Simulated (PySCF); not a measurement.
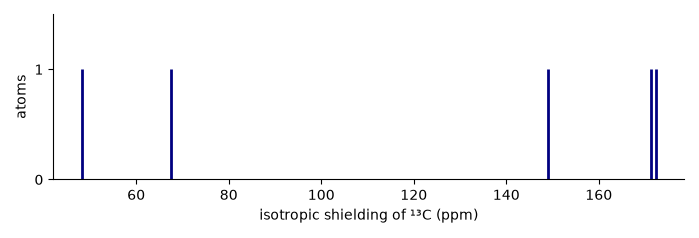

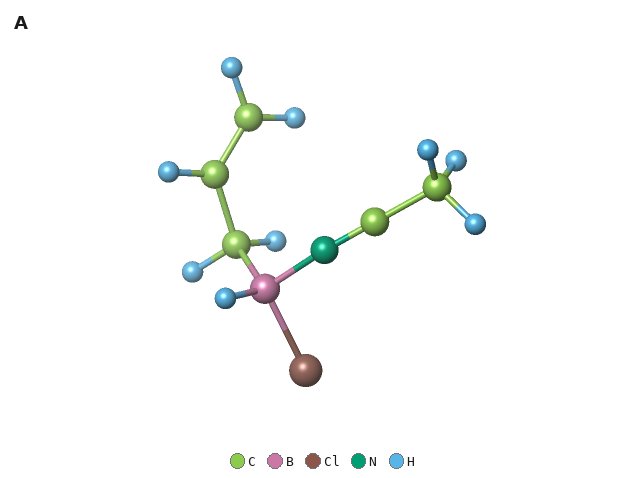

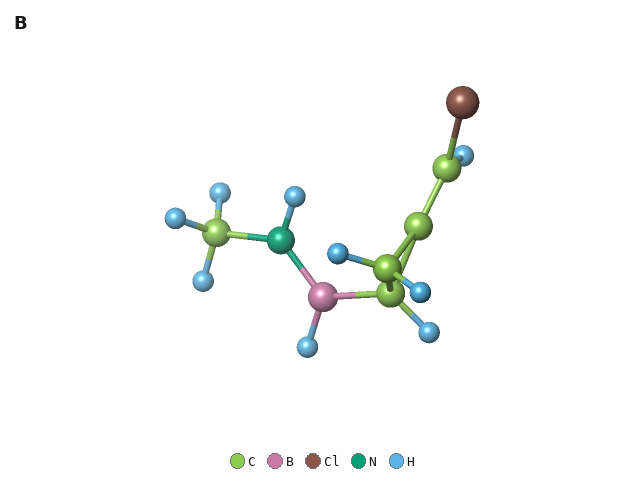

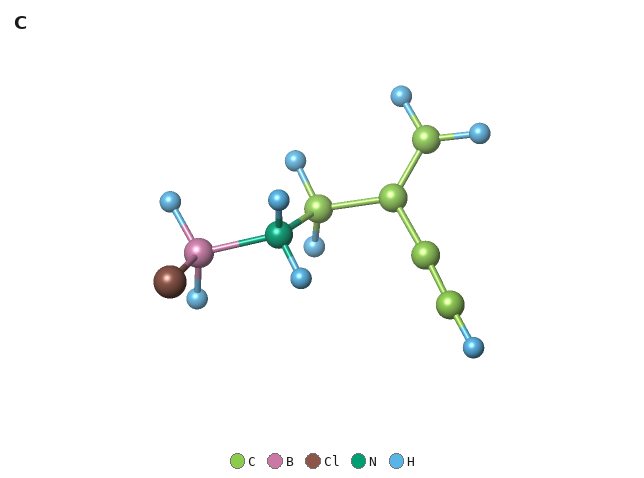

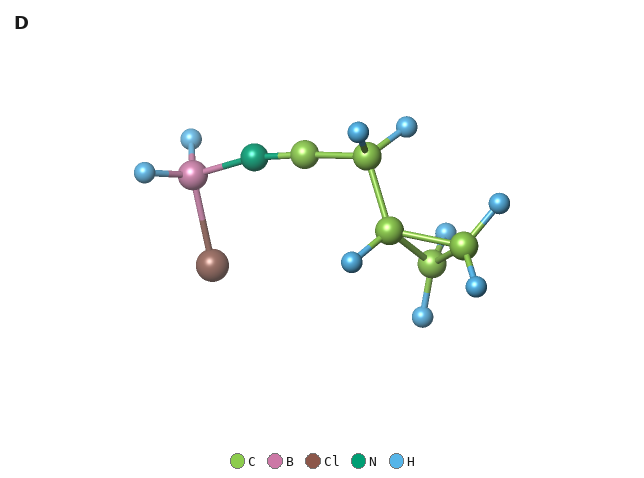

The sticks are computed shieldings of one of the molecules, for one fixed geometry (GFN2-xTB) with near-equal lines merged to their mean. Low shielding means a high chemical shift. Method: GIAO PBE0/pcSseg-1 NMR shielding, non-relativistic, gas phase (PySCF 2.14.0).

> Match the spectrum to a structure.

B, `CNB[C@@H]1C/C1=C\Cl`. Its 5 C atoms give lines at 48.2, 67.5, 149.0, 171.3, 172.3 ppm.

The geometry is semi-empirical. Around B such bond lengths and angles can be off by a tenth of an ångström or more and by several degrees, and values that hang on the shape move with them.

Timing: 4 timed runs behind this (PBE0/pcSseg-1 NMR shielding; inputs of 17 atoms) took 27 to 36 s of wall time each, on one thread of Arm Neoverse V1. The hosts were shared with other jobs, which can slow a run.
